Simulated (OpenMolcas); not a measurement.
## Run report: As₂, single-point calculation

System: As₂, SMILES [As]#[As].
Method: HF/ANO-RCC-MB, RHF, DKH2 (OpenMolcas 26.06).

The geometry comes from this level: PBE0-D4/def2-TZVP.

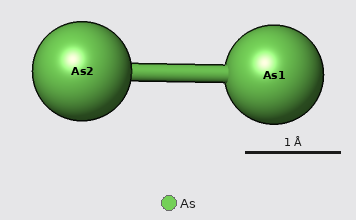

Figure 1. The structure (ball-and-stick view, seen at a tilt; atoms are numbered from 1 in the order of the input). Bond lengths as drawn: As–As 2.09 Å.

**Key numbers**

```tsv
quantity	value
outcome	converged
total energy	−4517.812070 hartree
basis functions	36
HOMO	−10.17 eV
LUMO	−0.39 eV
dipole moment	0.00 debye
hardware	1 thread of Arm Neoverse V2, 24 GiB of memory available, shared host
wall time	4.2 s
peak memory	0.38 GiB
```

**Input file**
```
* As2 Hartree-Fock

&gateway
 coord
 2
 bohr
 As     0.00000000     0.00000000     0.00468652
 As     0.00000000     0.00000000     3.95234329
 basis = ANO-RCC-MB
 group = NoSym

&seward

&scf
 prorbitals = 1 1
```

Launched with:
```bash
export MOLCAS_MEM=1860
pymolcas step1.inp > step1.log
```

**Log**
```
--- Start Module: gateway ---

                                              &GATEWAY

                       available to each process: 1.9 GB of memory, 1 thread

++    Symmetry information:
      ---------------------

                    Character Table for C1

                             E
                    a        1  x, y, xy, Rz, z, xz, Ry, yz, Rx, I
--

++    Basis set information:
      ----------------------

      Basis set label: AS.ANO-RCC...4S3P1D.

      Electronic valence basis set:
      ------------------
      Associated Effective Charge  33.000000 au
      Associated Actual Charge     33.000000 au
      Nuclear Model: Point charge

      Shell  nPrim  nBasis  Cartesian Spherical Contaminant
         s      20       4        X
         p      17       3        X
         d      11       1                 X
--

++    Molecular structure info:
      -------------------------

                    ************************************************
                    **** Cartesian Coordinates / bohr, angstrom ****
                    ************************************************

     Center  Label                x              y              z                     x              y              z
        1      AS1              0.000000       0.000000       0.004687              0.000000       0.000000       0.002480
        2      AS2              0.000000       0.000000       3.952343              0.000000       0.000000       2.091490
--

            Nuclear Potential Energy            275.85984888 au

--- Stop Module: gateway /rc=_RC_ALL_IS_WELL_ ---

--- Start Module: seward ---

                                              &SEWARD

                       available to each process: 1.9 GB of memory, 1 thread

               SEWARD will generate:
                  Multipole Moment integrals up to order  2
                  Kinetic Energy integrals
                  Nuclear Attraction integrals (point charge)
                  One-Electron Hamiltonian integrals
                  Velocity integrals
                  Relativistic Douglas-Kroll-Hess integrals:
                    - Parametrization         : EXP
                    - DKH order of Hamiltonian: 2
                    - DKH order of Properties : 0
                         - multipole moment operators
                         - electric potential operators
                         - contact operators
                  Orbital angular momentum around (  0.0000   0.0000   1.9785 )
                  Velocity quadrupole around (  0.0000   0.0000   1.9785 )
                  Atomic mean-field integrals
                  Two-Electron Repulsion integrals

                   Integrals are discarded if absolute value <: 1.00E-14
                   Integral cutoff threshold is set to       <: 1.00E-16

            Nuclear Potential Energy            275.85984888 au

      Basis set specifications :
      Symmetry species         a
      Basis functions           36

--- Stop Module: seward /rc=_RC_ALL_IS_WELL_ ---
--- Module seward spent 3 seconds ---

--- Start Module: scf ---

                                                &SCF

                       available to each process: 1.9 GB of memory, 1 thread

++    Input section:
      --------------

      Header of the integral files:

      Cartesian coordinates in angstrom:
      -----------------------------------------------------
      No.  Label        X            Y            Z
      -----------------------------------------------------
       1   AS1        0.00000000   0.00000000   0.00248000
       2   AS2        0.00000000   0.00000000   2.09149000
      -----------------------------------------------------
      Nuclear repulsion energy =  275.85984888
--

++    Orbital specifications:
      -----------------------

      Symmetry species               1
                                     a
      Frozen orbitals                0
      Occupied orbitals             33
      Secondary orbitals             3
      Deleted orbitals               0
      Total number of orbitals      36
      Number of basis functions     36
--

      Molecular charge                           0.000

++    Optimization specifications:
      ----------------------------

      SCF Algorithm: Conventional
      Minimized density differences are used
      Number of density matrices in core                 5
      Maximum number of NDDO SCF iterations            400
      Maximum number of HF SCF iterations              400
      Threshold for SCF energy change             1.00E-09
      Threshold for density matrix                1.00E-04
      Threshold for Fock matrix                   1.50E-04
      Threshold for linear dependence             1.00E-09
      Threshold at which DIIS is turned on        1.50E-01
      Maximum depth in the DIIS procedure                5
      Maximum depth in the BFGS Hessian update          30
      Threshold at which QNR/C2DIIS is turned on  7.50E-02
      Threshold for Norm(delta) (QNR/C2DIIS)      1.00E-03
      All orbitals punched on: SCFORB
--

      Input vectors read from INPORB
      Orbital file label: *Guess orbitals

++ Convergence information
                                   SCF        iterations: Energy and convergence statistics

Iter     Tot. SCF        One-elec.       Two-elec.     Energy      Max Dij or  Max Fij      DNorm      TNorm      AccCon     Time
         Energy          Energy          Energy        Change      Delta Norm                                                in Sec.

 The total and one-electron energies are shifted by a value of      4000. a.u.

   1  -517.786283756 -2836.632313754  2042.986181119   0.00E+00    2.12E-01*   9.20E-02*    1.15E+01   3.90E+02   None         0.
   2  -517.811001858 -2838.447633222  2044.776782485  -2.47E-02*   4.44E-02*   1.89E-02*    8.00E-01   3.90E+02   EDIIS        0.
   3  -517.812024120 -2838.813748304  2045.141875305  -1.02E-03*   4.30E-04*   4.92E-03*    2.97E-02   3.90E+02   c2DIIS       0.
   4  -517.812070358 -2838.906488529  2045.234569291  -4.62E-05*   6.66E-05    7.46E-05     1.40E-03   3.90E+02   QNRc2DIIS    0.
   5  -517.812070378 -2838.906676979  2045.234757722  -1.96E-08*   1.56E-05    1.22E-05     2.39E-05   3.90E+02   QNRc2DIIS    0.
   6  -517.812070379 -2838.906777691  2045.234858433  -6.38E-10    8.84E-07    5.94E-07     3.51E-05   3.90E+02   QNRc2DIIS    0.

       Convergence after   6 Iterations
--

 *****************************************************************************************************************************
 *                                             SCF/KS-DFT Program, Final results                                             *
 *                                                       Final Results                                                       *
 *****************************************************************************************************************************

::    Total SCF energy                              -4517.8120703785
      One-electron energy                           -6838.9067776915
      Two-electron energy                            2045.2348584335
      Nuclear repulsion energy                        275.8598488794
      Kinetic energy (interpolated)                  4816.4109333093
      Virial theorem                                    0.9380038649
      Total spin, S(S+1)                                0.0000000000
      Total spin, S                                     0.0000000000
      Max non-diagonal density matrix element           0.0000017368
      Max non-diagonal Fock matrix element              0.0000001480

      All orbitals with orbital energies smaller than  E(LUMO)+0.5 are printed

++    Molecular orbitals:
      -------------------

      Title: SCF orbitals

      Molecular orbitals for symmetry species 1: a

          Orbital            1         2         3         4         5         6         7         8         9        10
          Energy         -438.9791 -438.9791  -57.8558  -57.8558  -50.5722  -50.5722  -50.5722  -50.5722  -50.5722  -50.5722
          Occ. No.          2.0000    2.0000    2.0000    2.0000    2.0000    2.0000    2.0000    2.0000    2.0000    2.0000

          Orbital           11        12        13        14        15        16        17        18        19        20
          Energy           -8.3604   -8.3603   -6.0226   -6.0212   -6.0187   -6.0187   -6.0185   -6.0185   -2.1649   -2.1573
          Occ. No.          2.0000    2.0000    2.0000    2.0000    2.0000    2.0000    2.0000    2.0000    2.0000    2.0000

          Orbital           21        22        23        24        25        26        27        28        29        30
          Energy           -2.1573   -2.1527   -2.1527   -2.1516   -2.1516   -2.1509   -2.1509   -2.1484   -0.9388   -0.6610
          Occ. No.          2.0000    2.0000    2.0000    2.0000    2.0000    2.0000    2.0000    2.0000    2.0000    2.0000

          Orbital           31        32        33        34        35        36
          Energy           -0.3907   -0.3739   -0.3739   -0.0143   -0.0143    0.1939
          Occ. No.          2.0000    2.0000    2.0000    0.0000    0.0000    0.0000

--

++    Molecular charges:
      ------------------

      Mulliken charges per centre and basis function type
      ---------------------------------------------------

                AS1     AS2
      1s       2.0000  2.0000
      2s       2.0000  2.0000
      2px      2.0000  2.0000
      2pz      2.0000  2.0000
      2py      2.0000  2.0000
      3s       1.9990  1.9990
      3px      2.0000  2.0000
      3pz      2.0002  2.0002
      3py      2.0000  2.0000
      4s       1.9039  1.9039
      3d2+     2.0000  2.0000
      3d1+     2.0000  2.0000
      3d0      2.0000  2.0000
      3d1-     2.0000  2.0000
      3d2-     2.0000  2.0000
      4px      0.9999  0.9999
      4pz      1.0969  1.0969
      4py      0.9999  0.9999
      Total   33.0000 33.0000

      N-E      0.0000 -0.0000

      Total electronic charge=   66.000000

      Total            charge=   -0.000000
--

++    Static properties:
      ------------------

      LoProp Charges per center

                   AS1      AS2
      Nuclear     33.0000  33.0000
      Electronic -33.0000 -33.0000

      Total        0.0000  -0.0000
--

++    Natural Bond Order analysis
      ---------------------------
      Based on LoProp computed density
      -------------------------------------------------------------------------------------
      Atom A       Atom B       Bond Order
        AS1          AS2            2.262
      -------------------------------------------------------------------------------------
      NBO located      4.524 electrons involved in    1 bonds.
      NBO located      0.995 non-bonded electrons on atom AS1
      NBO located      0.999 non-bonded electrons on atom AS1
      NBO located      0.999 non-bonded electrons on atom AS1
      NBO located      1.000 non-bonded electrons on atom AS1
      NBO located      0.998 non-bonded electrons on atom AS1
      NBO located      0.998 non-bonded electrons on atom AS1
      NBO located      1.000 non-bonded electrons on atom AS1
      NBO located      1.000 non-bonded electrons on atom AS1
      NBO located      1.000 non-bonded electrons on atom AS1
      NBO located      1.000 non-bonded electrons on atom AS1
      NBO located      1.000 non-bonded electrons on atom AS1
      NBO located      1.000 non-bonded electrons on atom AS1
      NBO located      1.000 non-bonded electrons on atom AS1
      NBO located      1.000 non-bonded electrons on atom AS1
      NBO located      0.995 non-bonded electrons on atom AS2
      NBO located      0.999 non-bonded electrons on atom AS2
      NBO located      0.999 non-bonded electrons on atom AS2
      NBO located      0.998 non-bonded electrons on atom AS2
      NBO located      0.998 non-bonded electrons on atom AS2
      NBO located      1.000 non-bonded electrons on atom AS2
      NBO located      1.000 non-bonded electrons on atom AS2
      NBO located      1.000 non-bonded electrons on atom AS2
      NBO located      1.000 non-bonded electrons on atom AS2
      NBO located      1.000 non-bonded electrons on atom AS2
      NBO located      1.000 non-bonded electrons on atom AS2
      NBO located      1.000 non-bonded electrons on atom AS2
      NBO located      1.000 non-bonded electrons on atom AS2
      NBO located      1.000 non-bonded electrons on atom AS2
      The remaining    1.026 electrons are to be considered as diffuse
--

++    Molecular properties:
      ---------------------

      Charge (e):
                      =   -0.0000
      Dipole Moment (debye):
      Origin of the operator (angstrom)=    0.0000    0.0000    1.0470
                   X= -4.1587E-11               Y=  3.2139E-13               Z= -1.9290E-10           Total=  1.9733E-10
      Quadrupole Moment (debye*angstrom):
      Origin of the operator (angstrom)=    0.0000    0.0000    1.0470
                  XX= -3.8635E+01              XY= -9.5718E-15              XZ= -4.4496E-12              YY= -3.8635E+01
                  YZ= -7.0586E-12              ZZ= -4.0296E+01
      In traceless form (debye*angstrom)
                  XX=  8.3043E-01              XY= -1.4358E-14              XZ= -6.6744E-12              YY=  8.3043E-01
                  YZ= -1.0588E-11              ZZ= -1.6609E+00
--

--- Stop Module: scf /rc=_RC_ALL_IS_WELL_ ---

.##################.
.# Happy landing! #.
.##################.

    Timing: Wall=3.78 User=3.30 System=0.43
```

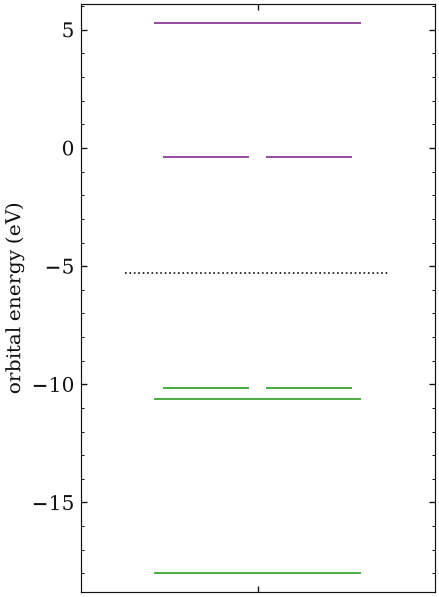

Figure 2. Orbital energies near the frontier; the dotted line parts filled from empty levels, and levels within 0.02 eV of each other stand side by side. Highest filled −10.17 eV, lowest empty −0.39 eV, 9.78 eV apart.
